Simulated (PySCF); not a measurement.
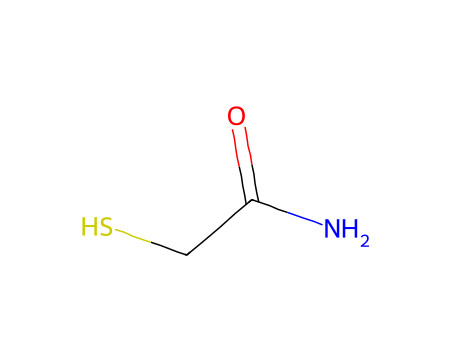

The drawing above gives the connectivity. The geometry was computed by an optimisation with PBE0-D3(BJ)/def2-SVP. No frequency run is at hand to confirm it as a minimum.

What does the molecule look like in three dimensions?

It has 10 atoms: 2 carbon, 5 hydrogen, 1 nitrogen, 1 oxygen and 1 sulfur (C2H5NOS). SMILES: `NC(=O)CS`. It has no ring. Among its groups: amide, thiol. The point group is C1. Coordination: 1 N trigonal planar; 1 C trigonal planar; 1 C tetrahedral; 1 S bent.

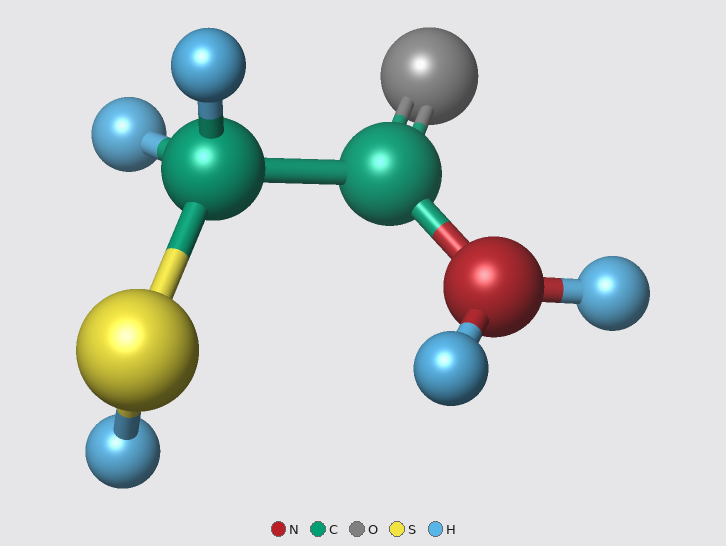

The PBE0-D3(BJ)/def2-SVP geometry optimisation behind this (10 atoms in its input) took 31 s of wall time on one thread (processor not recorded).
